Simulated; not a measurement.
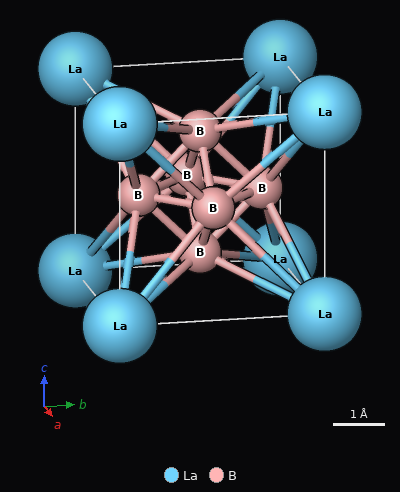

Figure 1. The input geometry (ball-and-stick view of the cell of the calculation, seen slightly off an axis). An atom can appear more than once, as a periodic image.

## Single-point calculation of LaB6

- system: LaB6 (Pm-3m, 7 atoms in the cell)
- method: DFT, revPBE, plane waves, PAW, no spin polarisation

The structure was built on a prototype by a generator; it need not be a known phase.

## The input
```yaml
crystal:
  lattice:
    - [4.1569950254, 0.0, 0.0]
    - [0.0, 4.1569950254, 0.0]
    - [0.0, 0.0, 4.1569950254]
  atoms:
    - { symbol: La, position: [4.806427974193e-19, 5.998720184845e-19, 7.153753263914e-19] }
    - { symbol: B, position: [0.1997467300271, 0.5, 0.5] }
    - { symbol: B, position: [0.8002532699729, 0.5, 0.5] }
    - { symbol: B, position: [0.5, 0.5, 0.1997467300271] }
    - { symbol: B, position: [0.5, 0.5, 0.8002532699729] }
    - { symbol: B, position: [0.5, 0.1997467300271, 0.5] }
    - { symbol: B, position: [0.5, 0.8002532699729, 0.5] }
basis:
  ecutwfc: 420
  ecutrho_ratio: 4
kpoints:
  mp_grid: { grid: [6, 6, 6] }
hamiltonian:
  xc: revpbe
scf:
  occupations: { method: gaussian, width: 0.05 }
output:
  forces: true
  stress: true
  write_density: true
  write_potential: true
  elf: true
  volumetric_format: npy
```

Run on 8 threads of Arm Neoverse V2, 24 GiB of memory available, shared host.

Run as:
```bash
dft run input.yaml --threads 8 --pin off --max-ram 12288MiB --backend cpu --events-out ev --progress --plain --runs-dir out
```

## Output
```
Engine: dft, aarch64-unknown-linux-gnu
Pseudopotentials: kind: paw
Pseudopotential: La, paw, valence charge 11, recommended cutoff 420 eV (normal), La.paw
Pseudopotential: B, paw, valence charge 3, recommended cutoff 420 eV (normal), B.paw
Functional definition: revPBE
  parameter kappa = 1.245
  parameter beta = 0.06672455060314922
  exchange = pbe_x(kappa = kappa, mu = beta*pi^2/3)
  correlation = pbe_c(beta = beta)
Crystal: 7 atoms, lattice volume = 71.835 Å³
Basis set: ecut = 420 eV, 1365 PW (Γ), exchange–correlation on 60×60×60 points (8 copies of the dense FFT grid, shifted against one another)
Bands: 22, of which v1, the nominal top of the filled ones, is band 15 counted from 1 (14 counted from 0)
Symmetry: 48 space group operations
Space group: Pm-3m (ITA 221), of the structure as read, at distance tolerance 4.2e-5 Å
k-points: 20 of 216
Non-local potential: La, projectors of the file, l = 0: 3, l = 1: 2, l = 2: 2, l = 3: 3
Non-local potential: B, projectors of the file, l = 0: 2, l = 1: 2, l = 2: 1
PAW form: soft (Blöchl's): semilocal exchange-correlation on the pseudo side does not see the compensation charge
PAW frozen core: La, regenerated for the run's functional, and the local potential with it (the file was generated under x = pbe(κ = 0.804, μ = 0.2195149727645171), c = pbe(β = 0.06672455060314922))
PAW frozen core: B, regenerated for the run's functional, and the local potential with it (the file was generated under x = pbe(κ = 0.804, μ = 0.2195149727645171), c = pbe(β = 0.06672455060314922))
PAW one-centre angular grid: La, 590 points (default); XC on 64 Gauss nodes
PAW one-centre angular grid: B, 110 points (default); XC on 64 Gauss nodes
Initial density: superposition of atomic densities (neutral atoms: chi_scale 0, normalization atom), corrected by the library's trained network
Initial wavefunctions: pseudopotential atomic-orbital guess
Functional: x = revpbe(κ = 1.245, μ = 0.2195149727645171), c = pbe(β = 0.06672455060314922)
SCF iter   1: F=—  HF=-7201.117049 eV  |F-HF|=—  |Δ(HF+E_count)|=         —  Δρ=3.93e-3  dr2=9.64e-3  ethr=1.77e-3  ⟨swp⟩=5.1  Hψ=2079  notcnv=0
preconditioner: auto → Resta (q_TF=auto, 2.345 Å⁻¹)  ε∞=5.6  [insulator: Δε(μ)=0.070 eV  Ē_g=10.633 eV  σ=0.050 eV  W_gap=0.62  n_scr=18 (ndim 8)  ℏωp=22.8 eV  f_vac=0.000  D(μ)=1.53/eV (n_scr^D=6)  ε∞_Penn≈5.6]
SCF iter   2: F=—  HF=-7201.114178 eV  |F-HF|=—  |Δ(HF+E_count)|=   2.87e-3  Δρ=1.70e-3  dr2=1.53e-3  ethr=3.32e-5  ⟨swp⟩=2.7  Hψ=1008  notcnv=0  defer=25
SCF iter   3: F=—  HF=-7201.113858 eV  |F-HF|=—  |Δ(HF+E_count)|=   3.19e-4  Δρ=4.07e-4  dr2=7.45e-5  ethr=5.27e-6  ⟨swp⟩=2.0  Hψ=823  notcnv=0  defer=25
SCF iter   4: F=—  HF=-7201.113890 eV  |F-HF|=—  |Δ(HF+E_count)|=   3.15e-5  Δρ=7.28e-5  dr2=3.08e-6  ethr=2.57e-7  ⟨swp⟩=2.4  Hψ=706  notcnv=0  defer=25
SCF iter   5: F=—  HF=-7201.113891 eV  |F-HF|=—  |Δ(HF+E_count)|=   8.52e-7  Δρ=1.24e-5  dr2=1.24e-7  ethr=1.06e-8  ⟨swp⟩=2.5  Hψ=700  notcnv=0  defer=25
SCF iter   6: F=-7201.113891 eV  HF=-7201.113891 eV  |F-HF|=1.25e-9  |Δ(HF+E_count)|=   6.93e-8  Δρ=1.72e-6  dr2=2.23e-9  ethr=3.45e-10  ⟨swp⟩=12.3  Hψ=3007  notcnv=0
SCF 1 converged in 6 iterations: F = -7201.113891 eV  dr2 = 2.23e-9
  greatest PAW one-centre occupation: 0.970 electrons in one spin orbital (limit 2), on the La atom at site 0 (counted from 0), in its partial waves of l = 0
```

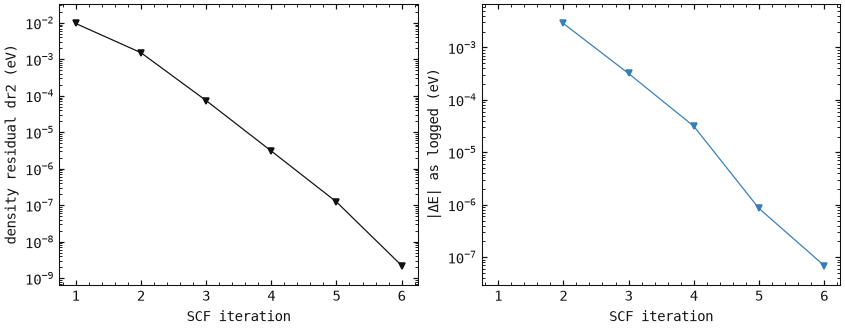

Figure 2. Convergence of the self-consistent field: density residual dr2 and size of the energy change against the SCF iteration. The residual falls at every step.

```
SCF converged after 6 iterations
Free energy (F): -7201.113891 eV
Harris-Foulkes:  -7201.113891 eV  (|F-HF|=1.25e-9)
Internal energy: -7201.112087 eV  (E = F + TS)
E sigma→0 (E₀):  -7201.112989 eV
Entropy (-TS):   -0.001804 eV (-0.258 meV/atom)
Fermi energy:    12.213447 eV
--- Per-component energies (eV) ---
  E_band       = 49.499691
  E_kinetic    = 491.714427
  E_local      = -385.351090  (includes V_loc(G=0)·N_el)
  E_nonlocal   = 163.962010
  E_hartree    = 119.603680
  E_xc         = -335.394412
  E_vxc        = -380.321440  (∫ρ·V_xc dr)
  E_paw        = -5900.949201  (= ΣΔE_a)
  E_vpaw       = -79.711806  (= ΣTr[D̂ρ^β])
  E_aug_tail   = -0.000016  (compensation charges beyond the density's cutoff)
  E_ewald      = -1354.604231
  E_core_change = -0.093254  (= ΣΔE_core)
  E_smearing   = -0.001804  (= −TS)
  E_closure    = 0.000000  (closes the sum)
  Σ components = -7201.113891   (vs F -7201.113891, Δ=0.00e0)
--- Forces (eV/Å), atoms counted from 1 ---
  atom   1  La    -0.00000000     0.00000000     0.00000000
  atom   2  B     -0.06953532     0.00000000     0.00000000
  atom   3  B      0.06953532    -0.00000000     0.00000000
  atom   4  B      0.00000000     0.00000000    -0.06953532
  atom   5  B      0.00000000     0.00000000     0.06953532
  atom   6  B     -0.00000000    -0.06953532     0.00000000
  atom   7  B      0.00000000     0.06953532     0.00000000
  max |Σ_I F_I| component: 7.86e-17 eV/Å
--- Stress (GPa, compression-positive) ---
        2.267613       0.000000       0.000000
       -0.000000       2.267613      -0.000000
        0.000000      -0.000000       2.267613
  P = ⅓ Tr σ = 2.2676 GPa (22.676 kbar)
--- Band table (eV; the first three rows and the last of 20) ---
  k-point 0: bands = ["-20.8778", "-4.6165", "-4.6165", "-4.6165", "-3.3831", "4.2828", "4.6299", "4.6299", "4.6299", "5.1955", "5.1955", "10.3332", "10.3332", "10.3332", "12.3889", "12.3889", "12.3889", "13.7089", "13.7089", "13.9669", "14.1375", "14.1375"]
  k-point 1: bands = ["-20.8718", "-4.8739", "-4.5966", "-4.5966", "-3.1059", "3.1033", "4.6162", "4.6162", "4.8411", "5.3013", "6.5543", "9.6936", "9.6936", "10.4185", "11.3837", "13.0793", "13.0793", "13.7366", "14.0045", "14.0759", "14.1704", "14.1704"]
  k-point 2: bands = ["-20.8596", "-5.2443", "-4.5562", "-4.5562", "-2.6571", "1.9864", "4.5784", "4.5784", "5.1917", "5.5469", "8.2030", "8.9807", "8.9807", "10.2131", "10.6066", "13.6425", "13.6425", "13.6913", "14.1507", "14.1961", "14.2442", "14.2442"]
  k-point 19: bands = ["-20.8080", "-4.8925", "-4.8925", "-4.8925", "-2.5238", "2.1293", "2.1293", "2.1293", "7.4767", "7.4767", "7.4767", "9.7996", "9.7996", "9.7996", "13.6135", "13.8908", "13.8908", "13.8908", "13.9073", "13.9073", "13.9073", "16.5334"]
```

## File rho_z.tsv
```
# z_ang	rho[e/angstrom^3]
# format = dft-planar-average/11
# lattice	4.156995025	0.000000000	0.000000000
# lattice	0.000000000	4.156995025	0.000000000
# lattice	0.000000000	0.000000000	4.156995025
# sites	7
# site	57	0.000000000	0.000000000	0.000000000
# site	5	0.830346163	2.078497513	2.078497513
# site	5	3.326648862	2.078497513	2.078497513
# site	5	2.078497513	2.078497513	0.830346163
# site	5	2.078497513	2.078497513	3.326648862
# site	5	2.078497513	0.830346163	2.078497513
# site	5	2.078497513	3.326648862	2.078497513
0.000000	4.607228e-1
0.138567	4.572594e-1
0.277133	4.461967e-1
0.415700	4.251564e-1
0.554266	3.922005e-1
0.692833	3.523888e-1
0.831399	3.193589e-1
0.969966	3.057964e-1
1.108532	3.140544e-1
1.247099	3.387853e-1
1.385665	3.748578e-1
1.524232	4.173618e-1
1.662798	4.571568e-1
1.801365	4.834721e-1
1.939931	4.935687e-1
2.078498	4.950703e-1
2.217064	4.935687e-1
2.355631	4.834721e-1
2.494197	4.571568e-1
2.632764	4.173618e-1
2.771330	3.748578e-1
2.909897	3.387853e-1
3.048463	3.140544e-1
3.187030	3.057964e-1
3.325596	3.193589e-1
3.464163	3.523888e-1
3.602729	3.922005e-1
3.741296	4.251564e-1
3.879862	4.461967e-1
4.018429	4.572594e-1
```

## File v_z.tsv
```
# z_ang	v_es[eV]	v_tot[eV]
# format = dft-planar-average/11
# xc	revpbe
# density_cutoff_ev	1680
# datasets	La=:simpson_from_first_knot:soft:shift=321082	B=:simpson_from_first_knot:soft:shift=306871
# lattice	4.156995025	0.000000000	0.000000000
# lattice	0.000000000	4.156995025	0.000000000
# lattice	0.000000000	0.000000000	4.156995025
# sites	7
# site	57	0.000000000	0.000000000	0.000000000
# site	5	0.830346163	2.078497513	2.078497513
# site	5	3.326648862	2.078497513	2.078497513
# site	5	2.078497513	2.078497513	0.830346163
# site	5	2.078497513	2.078497513	3.326648862
# site	5	2.078497513	0.830346163	2.078497513
# site	5	2.078497513	3.326648862	2.078497513
0.000000	2.955392e0	-8.224266e0
0.138567	2.796532e0	-8.358854e0
0.277133	2.405158e0	-8.688830e0
0.415700	2.106586e0	-8.875862e0
0.554266	2.300953e0	-8.528670e0
0.692833	3.155017e0	-7.515581e0
0.831399	4.492469e0	-6.059256e0
0.969966	5.950226e0	-4.566057e0
1.108532	7.186191e0	-3.398442e0
1.247099	8.021227e0	-2.780392e0
1.385665	7.939455e0	-3.210266e0
1.524232	6.205353e0	-5.336027e0
1.662798	3.045102e0	-8.867999e0
1.801365	-3.426823e-1	-1.262874e1
1.939931	-2.803874e0	-1.539874e1
2.078498	-3.693930e0	-1.640136e1
2.217064	-2.803874e0	-1.539874e1
2.355631	-3.426823e-1	-1.262874e1
2.494197	3.045102e0	-8.867999e0
2.632764	6.205353e0	-5.336027e0
2.771330	7.939455e0	-3.210266e0
2.909897	8.021227e0	-2.780392e0
3.048463	7.186191e0	-3.398442e0
3.187030	5.950226e0	-4.566057e0
3.325596	4.492469e0	-6.059256e0
3.464163	3.155017e0	-7.515581e0
3.602729	2.300953e0	-8.528670e0
3.741296	2.106586e0	-8.875862e0
3.879862	2.405158e0	-8.688830e0
4.018429	2.796532e0	-8.358854e0
```

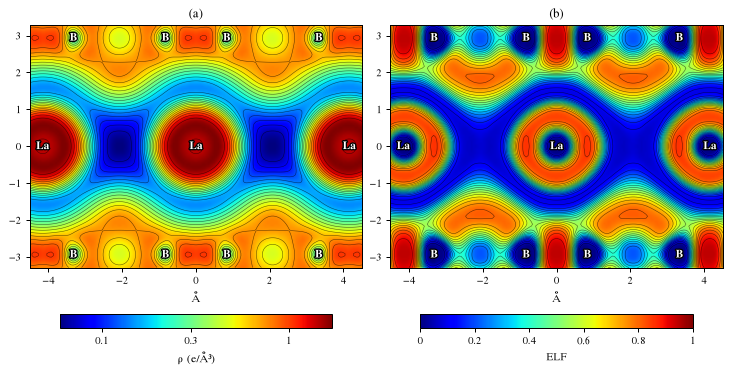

Figure 3. (a) valence electron density; (b) ELF on the (11̄0) plane of the conventional cell. Atoms in the plane: La and B. B–B (1.66 Å): the density is about 1 e/Å³ at the midpoint, a local maximum along the line; the ELF peaks at about 0.95 between the atoms (a shared electron pair). La–B (3.05 Å): ρ at the midpoint is about 0.15 e/Å³; the ELF peaks at about 0.55 in the valence shell of B, 0.8 Å from its nucleus, and drops to about 0.10 between the two atoms, as expected for ionic bonding with no shared pair. Away from the nuclei the density in this plane falls to 0.06 e/Å³ at its lowest. The strong features right at La lie inside the PAW spheres (semicore, d or f shells) and say nothing about bonding. The fields are those of the smooth PAW valence density.

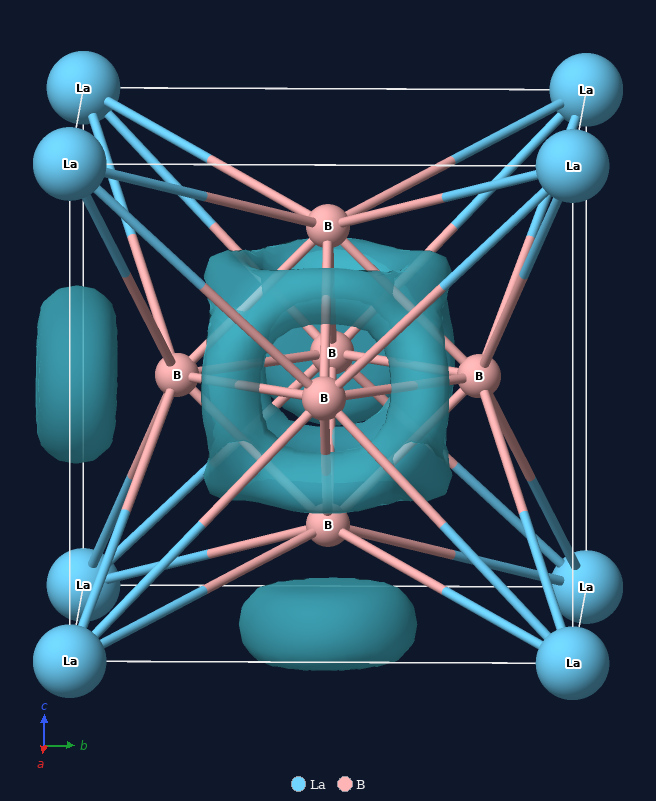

Figure 4. Isosurface of the electron localisation function at 0.75 (cyan), seen at an oblique angle. Core shells and regions of very low density are left out. Sticks mark near contacts. The outline is the cell set on symmetry axes. La–B (3.05 Å): the ELF peaks at about 0.55 in the valence shell of B, 0.8 Å from its nucleus, and drops to about 0.10 between the two atoms (a contact without a shared pair).

## Key numbers

```tsv
quantity	value
outcome	converged
space group (tolerance 0.01 Å)	Pm-3m (221)
electrons treated	29
free energy	−7201.1139 eV
Fermi energy	12.213 eV
pressure	2.27 GPa
largest force (length of the vector)	0.070 eV/Å
wall time	0.64 s (CPU time 2.9 s)
peak memory	0.4 GiB
```

Settings chosen away from the usual ones: hamiltonian.xc = "revpbe".
